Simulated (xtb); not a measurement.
**CH4FN3Si (SMILES [H]/N=C1/N[Si]1(N)F): GFN0-xTB**

Aim: the vertical singlet–triplet gap of CH4FN3Si at GFN0-xTB, from 2 runs. 

Program for the calculation: xtb 6.7.1.

20 further runs of the same task are left out: 20 set aside as unsound or not needed.

## Step 1: Starting point

CH4FN3Si: 10 atoms, total charge 0, spin state singlet. As SMILES, `[H]/N=C1/N[Si]1(N)F`. The coordinates come from a PBE0-D4/def2-TZVP relaxation. This is one conformer, not always the lowest.

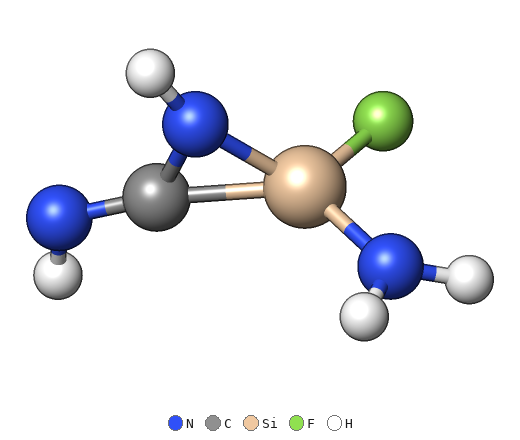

Viewed from a chosen angle; nitrogen blue, carbon grey, silicon light orange, fluorine green, hydrogen white.

## Step 2: Energy and forces at GFN0-xTB

File coord:

```
$coord
      1.332067945249     -3.775294851777     -2.518249033676  n
      0.384748238974     -2.065281681604     -1.165394101057  c
     -0.071053702286     -2.033723255322      1.454711170737  n
     -1.021774915585      0.750599216701      0.244152615302  si
      0.289317069680      3.495426412720      1.143851223236  n
     -3.944236367319      1.367594796392     -0.029857672769  f
      1.421451990944     -3.226518385186     -4.354495908975  h
      0.252089465025     -3.438734628982      2.709111372264  h
     -0.630601607788      5.152905196630      1.016105737211  h
      2.145028124063      3.676462175459      1.504977885652  h
$end
```

Launch:

```console
$ xtb --json --gfn 0 --grad --chrg 0 -- coord > coord.out 2> xtb.err
```

The log of the run:

```text
* xtb version 6.7.1
[...]
          :  # basis functions                  38          :
[...]
          :  # electrons                        34          :
[...]
 Zeroth order Hamiltonian       ...        0 min,  0.000 sec ( 12.549%)
[...]
         ::                     SUMMARY                     ::
         :::::::::::::::::::::::::::::::::::::::::::::::::::::
         :: total energy             -18.740012582754 Eh    ::
         :: gradient norm              0.075905320022 Eh/a0 ::
         :: HOMO-LUMO gap              3.530997172510 eV    ::
         ::.................................................::
         :: H0 energy                -18.664445293720 Eh    ::
         :: repulsion energy           0.232817048356 Eh    ::
         :: electrostat energy        -0.281973890072 Eh    ::
         :: -> Gsolv                   0.000000000000 Eh    ::
         ::    -> Gsasa                0.000000000000 Eh    ::
         ::    -> Gshift               0.000000000000 Eh    ::
         :: dispersion energy         -0.002780417587 Eh    ::
         :: short-range corr.         -0.023630029732 Eh    ::
         :: add. restraining           0.000000000000 Eh    ::
         :: total charge              -0.000000000000 e     ::
         :::::::::::::::::::::::::::::::::::::::::::::::::::::
[...]
        17        2.0000           -0.4008107             -10.9066 (HOMO)
        18                         -0.2710490              -7.3756 (LUMO)
[...]
     #   Z          covCN         q      C6AA      α(0)
     1   7 n        1.772    -0.806    45.648    10.041
     2   6 c        2.702     0.501    19.812     7.262
     3   7 n        2.592    -0.913    46.437    10.202
     4  14 si       3.232     0.916   150.412    24.703
     5   7 n        2.542    -1.301    69.249    12.456
     6   9 f        0.705    -0.253    11.855     3.967
     7   1 h        0.860     0.400     0.479     1.084
     8   1 h        0.860     0.471     0.369     0.952
     9   1 h        0.861     0.494     0.341     0.915
    10   1 h        0.861     0.492     0.343     0.917
[...]
     #   Z sym  total        # sym  WBO       # sym  WBO       # sym  WBO
 ---------------------------------------------------------------------------
     1   7 n    2.854 --     2 c    1.663     7 h    0.963     3 n    0.142
     2   6 c    3.741 --     1 n    1.663     3 n    1.190     4 si   0.841
     3   7 n    3.221 --     2 c    1.190     8 h    0.936     4 si   0.897
                             1 n    0.142
     4  14 si   4.045 --     5 n    1.120     6 f    1.051     3 n    0.897
                             2 c    0.841
     5   7 n    3.093 --     4 si   1.120    10 h    0.962     9 h    0.957
     6   9 f    1.109 --     4 si   1.051
     7   1 h    1.004 --     1 n    0.963
     8   1 h    0.968 --     3 n    0.936
     9   1 h    0.974 --     5 n    0.957
    10   1 h    0.975 --     5 n    0.962
 ---------------------------------------------------------------------------
[...]
          | TOTAL ENERGY              -18.740012582754 Eh   |
          | GRADIENT NORM               0.075905320022 Eh/α |
          | HOMO-LUMO GAP               3.530997172510 eV   |
           -------------------------------------------------
[...]
```

Standard error:

```text
normal termination of xtb
```

Wall time 0.048 s (1 thread of Intel Xeon Platinum 8259CL at 2.50GHz (Skylake/Cascade Lake), shared host).

## Step 3: The triplet, same level

File input.xyz:

```xyz
10
CH4FN3Si
N      0.704900    -1.997800    -1.332600
C      0.203600    -1.092900    -0.616700
N     -0.037600    -1.076200     0.769800
Si    -0.540700     0.397200     0.129200
N      0.153100     1.849700     0.605300
F     -2.087200     0.723700    -0.015800
H      0.752200    -1.707400    -2.304300
H      0.133400    -1.819700     1.433600
H     -0.333700     2.726800     0.537700
H      1.135100     1.945500     0.796400
```

Launch:

```console
$ xtb input.xyz -u 2 --grad --gfn 0 -P 1 > xtb.out
```

The log of the run, cut to the lines that bear on the results:

```text
* xtb version 6.7.1
[...]
          :  # basis functions                  38          :
[...]
          :  # electrons                        34          :
[...]
 Zeroth order Hamiltonian       ...        0 min,  0.000 sec ( 15.452%)
[...]
         ::                     SUMMARY                     ::
         :::::::::::::::::::::::::::::::::::::::::::::::::::::
         :: total energy             -18.610250824354 Eh    ::
         :: gradient norm              0.122204719700 Eh/a0 ::
         :: HOMO-LUMO gap              1.190090235879 eV    ::
         ::.................................................::
         :: H0 energy                -18.534683535326 Eh    ::
         :: repulsion energy           0.232817048363 Eh    ::
         :: electrostat energy        -0.281973890073 Eh    ::
         :: -> Gsolv                   0.000000000000 Eh    ::
         ::    -> Gsasa                0.000000000000 Eh    ::
         ::    -> Gshift               0.000000000000 Eh    ::
         :: dispersion energy         -0.002780417587 Eh    ::
         :: short-range corr.         -0.023630029732 Eh    ::
         :: add. restraining           0.000000000000 Eh    ::
         :: total charge              -0.000000000000 e     ::
         :::::::::::::::::::::::::::::::::::::::::::::::::::::
[...]
        18        1.0000           -0.2710490              -7.3756 (HOMO)
        19                         -0.2273140              -6.1855 (LUMO)
[...]
          | TOTAL ENERGY              -18.610250824354 Eh   |
          | GRADIENT NORM               0.122204719700 Eh/α |
          | HOMO-LUMO GAP               1.190090235879 eV   |
           -------------------------------------------------
[...]
```

Standard error:

```text
normal termination of xtb
```

It took 0.043 s on 1 thread of Intel Xeon Platinum 8259CL at 2.50GHz (Skylake/Cascade Lake), shared host.

## Step 4: Outcome

At GFN0-xTB:

| quantity | value |
| --- | --- |
| singlet: total energy | -18.74001 Eh |
| singlet: dipole moment | 5.78 D |
| singlet: HOMO energy | -10.91 eV |
| singlet: LUMO energy | -7.38 eV |
| singlet: HOMO–LUMO gap | 3.53 eV |
| singlet: dispersion energy | -7.30 kJ/mol |
| singlet: largest force on an atom | 2.746 eV/Å |
| singlet: mean polarisability (D4 model) | 72.5 bohr³ |
| triplet: total energy | -18.61025 Eh |
| triplet: dipole moment | 6.91 D |
| triplet: HOMO energy (partly filled) | -7.38 eV |
| triplet: LUMO energy | -6.19 eV |
| triplet: dispersion energy | -7.30 kJ/mol |
| triplet: largest force on an atom | 4.455 eV/Å |
| triplet: mean polarisability (D4 model) | 72.5 bohr³ |
| vertical energy of the triplet above the singlet | 3.531 eV |

The method runs without spin polarisation, so open shells lack the exchange term that lowers high spin: such gaps come out too high and can have the wrong sign. The largest force (singlet) is 2.75 eV/Å: the shape isn't a stationary point for this species at this level. At this shape the triplet lies 3.53 eV (341 kJ/mol) above the singlet.
